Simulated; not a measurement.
# Is the response still linear at 0.3 V/Å? 2H-WSSe 3 layers, 2H (AA')

The dipole of a slab grows in proportion to a weak field along its normal. Does the weak-field slope carry to a strong field?

Set-up. Plane waves with PAW datasets (the program's set soft_2), PBE-D3(BJ); atoms held at their relaxed places, 18 Å of vacuum, dipole correction, cell area 8.96 Å², 18×18 k-points, smearing 0.02585 eV. Without field the slab has a gap of 0.36 eV.

| run | field (V/Å) | dipole (e·Å) |
| --- | --- | --- |
| run 1 | −0.10 | −0.18043 |
| run 2 | 0.00 | −0.10035 |
| run 3 | 0.10 | −0.01979 |
| run 4 | 0.30 | ? |

**Question.** What value belongs in the row marked “?”, and how far can the other rows tell?

A least-squares line through the 3 rows shown has slope 0.803200 and intercept −0.100190; no row lies more than 0.00016 e·Å off it. A perfect conductor with that slope would be 180.95 × 0.80320 / 8.96 = 16.22 Å thick. At 0.30 it gives 0.803200 × 0.30 + (−0.100190) = 0.14077 e·Å, beyond the rows fitted. Rounding and scatter of the rows alone allow about ±0.00048 e·Å there.

The run itself gives 0.14940 e·Å: a miss of +0.00863 e·Å. That is 3.6 % of the induced dipole, a departure from the straight line; meanwhile the gap has gone from 0.36 eV to 0.06 eV.

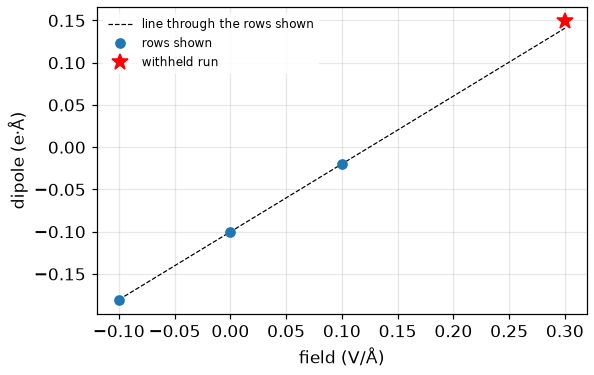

The fit and the withheld run.

Caveats: Ions are held, so this is the electronic response. Of the series that stay linear within 1 %, this collection keeps about one in seven, and it keeps all that bend. With a small gap or none the response hangs on mesh and smearing, which were not varied here. Spin-orbit coupling is left out, which changes the bands of elements this heavy.

Wall times in the study that this comes from, which may hold more runs than are used here (PBE-D3(BJ), WSeS, 9 atoms, cutoff 420 eV), all on 4 threads of Intel Xeon at 2.50GHz (Skylake/Cascade Lake), shared host:

| run | k-mesh | runs | wall time |
| --- | --- | --- | --- |
| cell relaxation | 12×12×1 | 1 | 7.9 min |
| SCF, bands and DOS | 18×18×1 | 1 | 75 s |
| SCF and bands | 18×18×1 | 4 | 81 to 88 s each |
